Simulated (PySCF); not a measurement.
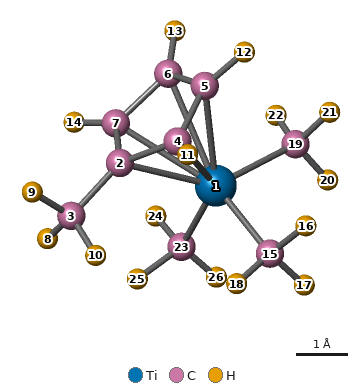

Starting structure of C9H16Ti. The picture is a ball-and-stick view, seen at a tilt.

The start comes from GFN2-xTB. Its atoms were then displaced at random by about 0.03 Å.

Level of theory: PBE0-D3(BJ)/def2-SVP geometry optimisation, gas phase in PySCF.

```xyz
26

Ti   -0.0790    0.2593   -0.5250
C     0.2986   -0.7770    1.4987
C     0.8394   -2.1491    1.6005
C     1.1407    0.4554    1.4993
C     0.1084    1.4965    1.4827
C    -1.1911    0.9839    1.5011
C    -1.0296   -0.4443    1.5009
H     0.2562   -2.8771    1.2262
H     1.0924   -2.3591    2.7342
H     1.8357   -2.2263    1.1136
H     2.0884    0.5304    1.6559
H     0.3815    2.5699    1.6405
H    -2.1896    1.5551    1.5867
H    -1.9236   -1.1367    1.6319
C     1.6602    0.3103   -1.5272
H     2.2507    1.2826   -1.2391
H     1.5780    0.3657   -2.6281
H     2.2441   -0.5197   -1.2291
C    -1.0533    1.8757   -1.5290
H    -1.0274    1.8542   -2.6133
H    -0.6541    2.8592   -1.2524
H    -2.0986    1.8720   -1.3280
C    -1.0185   -1.1902   -1.6140
H    -2.1270   -1.2675   -1.3246
H    -0.5356   -2.2189   -1.2503
H    -0.9885   -1.0982   -2.6422
```

Q: What does the optimiser find from here?

A: The largest move after the best rigid fit is that of C23, 0.24 Å. Largest moves by element: C 0.24 Å, H 0.23 Å, Ti 0.12 Å. Among the contacts that change: C4–H11 0.964 → 1.088 Å, C3–H8 1.005 → 1.099 Å, C23–H25 1.193 → 1.102 Å, C3–H9 1.180 → 1.102 Å. Bond angles that change, for instance: Ti1–C23–H26 117.0° → 103.1°, Ti1–C19–H20 116.3° → 103.9°, Ti1–C15–H17 115.7° → 103.4°. Over 12 geometry steps the energy falls by 1.974 eV. Cost: 11 min on 2 threads of AMD EPYC 7571 (shared host).

Step by step:

| step | E − E(0), eV |
| --- | --- |
| 0 | 0.0000 |
| 1 | -1.6640 |
| 2 | -1.8132 |
| 3 | -1.9127 |
| 4 | -1.9494 |
| 5 | -1.9620 |
| 6 | -1.9674 |
| 7 | -1.9701 |
| 8 | -1.9721 |
| 9 | -1.9731 |
| 10 | -1.9738 |
| 11 | -1.9742 |
| 12 | -1.9745 |

The structure at the end:

```xyz
26

Ti   -0.1507    0.3465   -0.5561
C     0.3119   -0.7560    1.5031
C     0.9084   -2.1245    1.5292
C     1.0255    0.4701    1.4946
C     0.0889    1.5305    1.4701
C    -1.2074    0.9695    1.4611
C    -1.0699   -0.4396    1.4803
H     0.2173   -2.8712    1.1141
H     1.1408   -2.4262    2.5637
H     1.8451   -2.1677    0.9545
H     2.1093    0.5713    1.4962
H     0.3238    2.5932    1.4219
H    -2.1433    1.5238    1.4141
H    -1.8809   -1.1662    1.4632
C     1.7554    0.3215   -1.3815
H     2.3331    1.2311   -1.1495
H     1.5632    0.2923   -2.4712
H     2.3545   -0.5622   -1.1088
C    -1.0827    1.9642   -1.4614
H    -0.9133    1.7976   -2.5421
H    -0.6562    2.9410   -1.1818
H    -2.1689    1.9827   -1.2741
C    -1.0921   -1.2927   -1.4149
H    -2.1701   -1.3510   -1.1943
H    -0.6196   -2.2554   -1.1604
H    -0.9633   -1.1166   -2.4999
```

The end point in the same view:

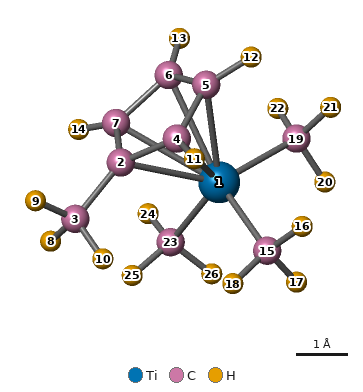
